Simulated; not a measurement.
Input

```
crystal:
  lattice:
    - [3.775, 0.0, 0.0]
    - [-1.8875, 3.2692458993, 0.0]
    - [0.0, 0.0, 28.0]
  atoms:
    - { symbol: Si, position: [0.3333333333, 0.6666666667, 0.5178571429] }
    - { symbol: Ge, position: [0.6666666667, 0.3333333333, 0.4821428571] }
  periodic: [true, true, false]
basis:
  ecutwfc: 420
kpoints:
  mp_grid: { grid: [12, 12, 1] }
hamiltonian:
  xc: pbe
  dispersion: d3bj
scf:
  occupations: { method: gaussian, width: 0.1 }
output:
  forces: true
  stress: true
  eigenvalues: true
  write_density: true
  write_potential: true
  elf: true
  volumetric_format: npy
```

Command:

```sh
dft run input.yaml --threads 1 --pin off --max-ram 3072MiB --backend cpu --events-out ev --progress --plain --runs-dir out
```

Not relaxed (largest force 1.2 eV/Å).

These are results of DFT PBE+D3(BJ), scalar-relativistic, plane waves, PAW, not measurements.

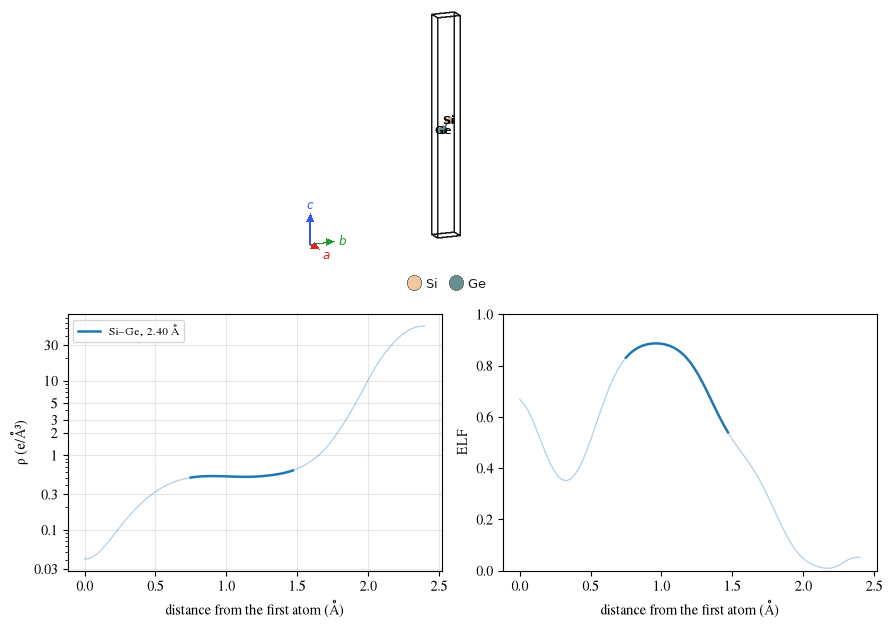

SiGe (slab). Valence charge density (pseudo) and electron localisation function along straight lines between neighbouring atoms. Thin, pale parts lie inside the atomic spheres. The structure is drawn too.

The density is the valence pseudo-density of a PAW calculation; it isn't the true density close to the nuclei.

What can be read from the curves?

Answer. Si–Ge (2.40 Å): the density is about 0.52 e/Å³ at the midpoint; the ELF peaks at about 0.90 in the valence shell of Si, 1.0 Å from its nucleus, and is about 0.80 at the midpoint.

Cost: the PBE+D3(BJ) single point behind this (2 atoms in its input) took 12 s of wall time on one thread of Arm Neoverse V1, with a peak memory of 0.47 GiB. The host was shared, so the time is rough. The program was a development build.
